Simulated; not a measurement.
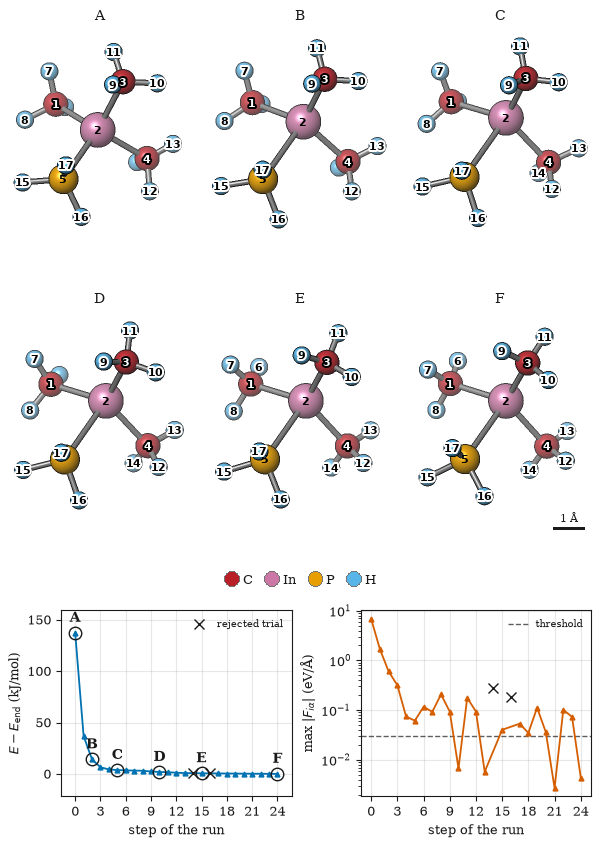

Frames of a relaxation of C₃H₁₂InP (coarse preliminary run), marked on the history of the run. A ball-and-stick model, seen from a free direction.

The start comes from a force field.

The calculation used RKS PBE-D4/def2-SVP.

The input:
```yaml
crystal:
  periodic: [false, false, false]
  atoms:
    - {symbol: C, position_ang: [-0.570100, 0.962400, -1.870300]}
    - {symbol: In, position_ang: [0.042100, -0.028800, -0.070200]}
    - {symbol: C, position_ang: [2.048400, 0.610500, 0.416500]}
    - {symbol: C, position_ang: [0.090800, -2.178500, -0.411500]}
    - {symbol: P, position_ang: [-1.475800, 0.529200, 1.788700]}
    - {symbol: H, position_ang: [-0.719200, 0.290000, -2.709800]}
    - {symbol: H, position_ang: [0.153900, 1.782300, -2.156200]}
    - {symbol: H, position_ang: [-1.560900, 1.506400, -1.699000]}
    - {symbol: H, position_ang: [2.065200, 1.223200, 1.407200]}
    - {symbol: H, position_ang: [2.723500, -0.284100, 0.598600]}
    - {symbol: H, position_ang: [2.477900, 1.227200, -0.375100]}
    - {symbol: H, position_ang: [-0.541300, -2.672600, 0.418900]}
    - {symbol: H, position_ang: [1.007400, -2.549500, -0.425700]}
    - {symbol: H, position_ang: [-0.486600, -2.391100, -1.368600]}
    - {symbol: H, position_ang: [-2.497700, 1.373000, 1.343300]}
    - {symbol: H, position_ang: [-2.040200, -0.612300, 2.333000]}
    - {symbol: H, position_ang: [-0.736400, 1.212300, 2.820300]}
basis:
  gaussian: {orbitals: def2-SVP}
hamiltonian: {xc: pbe, dispersion: d4}
relax: {f_tol: 0.03, max_steps: 200}
```

Launched with:
```bash
dft run in.yaml --threads 4 --pin off --events-out ev --progress --plain --max-ram 11315MiB
```

What happens along the run?

Answer. The largest moves after the best rigid fit, 1.03 Å, are those of H6 and H11. By element the largest moves are H 1.03 Å, In 0.59 Å, C 0.22 Å, P 0.13 Å. Near-neighbour distances that change, for instance: In2–P5 2.464 → 2.923 Å, C4–H13 0.989 → 1.110 Å, C1–In2 2.144 → 2.202 Å, C3–H9 1.165 → 1.108 Å. Bond angles that change, for instance: C1–In2–P5 110.7° → 94.4°, C3–In2–P5 109.6° → 94.4°, H15–P5–H16 109.0° → 95.8°. Among other motions, groups turn about In2–P5 by about 20°. After 22 accepted moves (24 points after the start) the energy has fallen by 137.2 kJ/mol. The largest force component goes from 6.9 to 0.0044 eV/Å. The line search rejected the trial steps at points 14, 16 of the run, counted from 0. The forces were under the threshold at step 10 (counted from 0), but the run went on from there. From step 0 to 2: In2 moves most (0.40 Å), energy −123.1 kJ/mol. From step 2 to 5: In2 moves most (0.19 Å), energy −10.3 kJ/mol. From step 5 to 10: H atoms move most (0.34 Å), energy −1.90 kJ/mol. From step 10 to 15: H atoms move most (0.29 Å), energy −1.24 kJ/mol. From step 15 to 24: H atoms move most (0.28 Å), energy −0.60 kJ/mol.

```csv
step,"E − E(0), kJ/mol","largest force component, eV/Å",note
0,0.00,6.8904,
1,-100.44,1.6938,
2,-123.11,0.6019,
3,-130.72,0.3179,
4,-132.84,0.0746,
5,-133.44,0.0614,
6,-133.71,0.1165,
7,-133.97,0.0926,
8,-134.11,0.2074,
9,-134.80,0.0936,
10,-135.34,0.0068,
11,-135.52,0.1769,
12,-136.03,0.0936,
13,-136.34,0.0058,
14,-135.89,0.2842,rejected
15,-136.58,0.0403,
16,-136.50,0.1831,rejected
17,-136.66,0.0534,
18,-136.82,0.0348,
19,-136.83,0.1120,
20,-136.95,0.0361,
21,-137.00,0.0027,
22,-137.04,0.1015,
23,-137.11,0.0733,
24,-137.18,0.0044,
```

The run behind this (17 atoms in its input) needed 51 s of wall time on 4 threads of Arm Neoverse V2. The host was shared, and the program was a development build.
